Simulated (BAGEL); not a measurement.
# AlBrF2 (SMILES [F][Al]([F])[Br]) at B3LYP/cc-pVDZ (density fitting with qzvpp-jkfit)

What is the energy change on altering one bond length of AlBrF2 at B3LYP/cc-pVDZ (density fitting with qzvpp-jkfit)? 

Program for the calculation: BAGEL 1.2.2.

3 further runs of the same task are left out: 2 for a known fault of the program, 1 that didn't finish.

### Step 1. The molecule

AlBrF2: 4 atoms, total charge 0, spin state singlet. SMILES: `[F][Al]([F])[Br]`. The shape is that of a PBE0-D4/def2-TZVP optimisation.

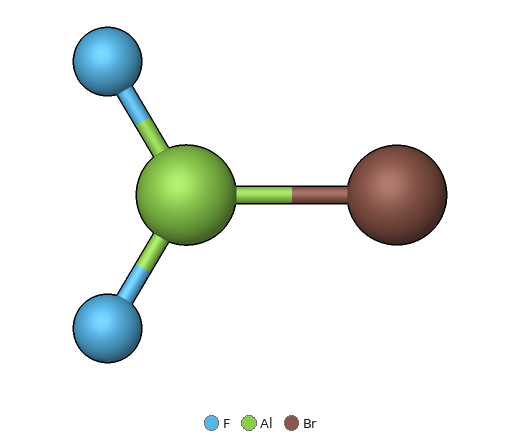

Viewed from a chosen angle; fluorine blue, aluminium green, bromine brown.

### Step 2. A single-point energy at B3LYP/cc-pVDZ (density fitting with qzvpp-jkfit)

The input, job.json:

```json
{ "bagel": [

{
  "title": "molecule",
  "basis": "cc-pvdz.json",
  "df_basis": "qzvpp-jkfit",
  "angstrom": "true",
  "geometry": [
    { "atom": "F", "xyz": [       1.105700,       0.605500,       1.150400 ] },
    { "atom": "Al", "xyz": [       0.107900,      -0.091400,       0.063900 ] },
    { "atom": "F", "xyz": [       0.228300,      -1.696800,      -0.200400 ] },
    { "atom": "Br", "xyz": [      -1.386300,       1.122300,      -1.034100 ] }
  ]
},

{ "title": "ks", "xc_func": "b3lyp" },

{ "title": "print", "file": "orbitals.molden", "orbitals": "true" }

]}
```

The basis set cc-pVDZ is read from a file made from the Basis Set Exchange's data (not shown).

Started as:

```console
BAGEL_NUM_THREADS=1 BAGEL job.json > job.out
```

Output:

```text
* using 1 threads per process

  ===============================================================
  ===============================================================

  *** Geometry ***

  { "atom" : "F", "xyz" : [      2.089470,      1.144229,      2.173941 ] },
  { "atom" : "Al", "xyz" : [      0.203901,     -0.172721,      0.120753 ] },
  { "atom" : "F", "xyz" : [      0.431424,     -3.206487,     -0.378701 ] },
  { "atom" : "Br", "xyz" : [     -2.619727,      2.120840,     -1.954166 ] },

  Number of auxiliary basis functions:      548

  Since a DF basis is specified, we compute 2- and 3-index integrals:
    o Being stored without compression. Storage requirement is 0.023 GB

  Number of basis functions:       73
  Number of electrons      :       66

    * METHOD: MOLECULE                             0.29

  *** Kohn-Sham DFT ***

    * Removing 5904 points whose weight is below 1.00e-10
    * Grid points: 53720

  === Nuclear Repulsion ===
   299.1985706325

       - DIIS with orbital gradients will be used.

  === KS iteration (b3lyp / cc-pvdz.json) ===
      0      -2957.24796386          0.08508614           0.26
      1      -2706.61184938          0.23797454           0.22
      2      -2886.29257133          0.11963378           0.22
      3      -2988.86903027          0.10153179           0.21
      4      -3009.85013171          0.06843525           0.21
      5      -3015.94553881          0.02646771           0.21
      6      -3014.29783666          0.05660946           0.21
      7      -3015.87226506          0.02967368           0.21
      8      -3016.43371581          0.00951524           0.22
      9      -3016.49443956          0.00136909           0.21
     10      -3016.49562650          0.00033597           0.21
     11      -3016.49568651          0.00005829           0.21
     12      -3016.49568874          0.00000549           0.21
     13      -3016.49568875          0.00000240           0.21
     14      -3016.49568876          0.00000147           0.22
     15      -3016.49568876          0.00000026           0.22
     16      -3016.49568876          0.00000009           0.22
     17      -3016.49568876          0.00000004           0.21
     18      -3016.49568876          0.00000000           0.21
    * SCF iteration converged.

    * Permanent dipole moment:
           (    0.210263,    -0.170977,     0.154946) a.u.

    * METHOD: KS                                   4.34

    * METHOD: PRINT                                0.01

  ===============================================================
```

Wall time 4.8 s (1 thread of Arm Neoverse V1, shared host); peak memory 0.25 GiB.

### Step 3. The distorted shape at the same level

The input, input.json:

```json
{ "bagel" : [

{
  "title" : "molecule",
  "basis" : "cc-pvdz.json",
  "df_basis" : "qzvpp-jkfit",
  "angstrom" : "true",
  "geometry" : [
    { "atom" : "F", "xyz" : [    1.405018,    0.814555,    1.476326 ] },
    { "atom" : "Al", "xyz" : [    0.107900,   -0.091400,    0.063900 ] },
    { "atom" : "F", "xyz" : [    0.228300,   -1.696800,   -0.200400 ] },
    { "atom" : "Br", "xyz" : [   -1.386300,    1.122300,   -1.034100 ] }
  ]
},
{ "title" : "ks", "xc_func" : "b3lyp" },
{ "title" : "print", "file" : "orbitals.molden", "orbitals" : "true" }

]}
```

The basis set cc-pVDZ is read from a file made from the Basis Set Exchange's data (not shown).

Started as:

```console
BAGEL_NUM_THREADS=1 BAGEL input.json > input.out
```

Output:

```text
* using 1 threads per process

  ===============================================================
  ===============================================================

  *** Geometry ***

  { "atom" : "F", "xyz" : [      2.655099,      1.539286,      2.789852 ] },
  { "atom" : "Al", "xyz" : [      0.203901,     -0.172721,      0.120753 ] },
  { "atom" : "F", "xyz" : [      0.431424,     -3.206487,     -0.378701 ] },
  { "atom" : "Br", "xyz" : [     -2.619727,      2.120840,     -1.954166 ] },

  Number of auxiliary basis functions:      548

  Since a DF basis is specified, we compute 2- and 3-index integrals:
    o Being stored without compression. Storage requirement is 0.023 GB

  Number of basis functions:       73
  Number of electrons      :       66

    * METHOD: MOLECULE                             0.30

  *** Kohn-Sham DFT ***

    * Removing 5508 points whose weight is below 1.00e-10
    * Grid points: 54116

  === Nuclear Repulsion ===
   282.9665723429

       - DIIS with orbital gradients will be used.

  === KS iteration (b3lyp / cc-pvdz.json) ===
      0      -2953.13434662          0.08091060           0.27
      1      -2550.07964505          0.23422192           0.23
      2      -2889.35343631          0.11462491           0.22
      3      -2987.09173577          0.09743838           0.22
      4      -3012.82289321          0.05053463           0.22
      5      -3015.93480583          0.02664679           0.22
      6      -3015.93481422          0.02704771           0.22
      7      -3016.38563697          0.00889585           0.23
      8      -3016.42260226          0.00526145           0.22
      9      -3016.44028345          0.00101705           0.23
     10      -3016.44101315          0.00021323           0.23
     11      -3016.44104121          0.00007555           0.23
     12      -3016.44104508          0.00000867           0.23
     13      -3016.44104515          0.00000153           0.23
     14      -3016.44104515          0.00000057           0.23
     15      -3016.44104515          0.00000057           0.22
     16      -3016.44104515          0.00000011           0.23
     17      -3016.44104515          0.00000004           0.23
     18      -3016.44104515          0.00000002           0.23
     19      -3016.44104515          0.00000001           0.23
     20      -3016.44104515          0.00000000           0.23
    * SCF iteration converged.

    * Permanent dipole moment:
           (    0.646849,     0.020389,     0.603703) a.u.

    * METHOD: KS                                   5.03

    * METHOD: PRINT                                0.01

  ===============================================================
```

It took 5.7 s on 1 thread of Arm Neoverse V1, shared host; peak memory 0.25 GiB.

### Step 4. Results

Level: B3LYP/cc-pVDZ (density fitting with qzvpp-jkfit).

| quantity | value |
| --- | --- |
| first shape: total energy | -3016.49569 Eh |
| first shape: dipole moment | 0.79 D |
| first shape: HOMO energy | -8.85 eV |
| first shape: LUMO energy | -1.69 eV |
| first shape: HOMO–LUMO gap | 7.16 eV |
| distorted shape: total energy | -3016.44105 Eh |
| distorted shape: dipole moment | 2.25 D |
| distorted shape: HOMO energy | -9.07 eV |
| distorted shape: LUMO energy | -2.80 eV |
| distorted shape: HOMO–LUMO gap | 6.27 eV |
| energy change with the F1–Al2 bond stretched from 1.631 to 2.121 Å | 1.487 eV |

**Reading.** With the F1–Al2 bond stretched from 1.631 to 2.121 Å the energy rises by 1.49 eV (34 kcal/mol). The first shape isn't relaxed at this level, so the change isn't measured from a minimum.
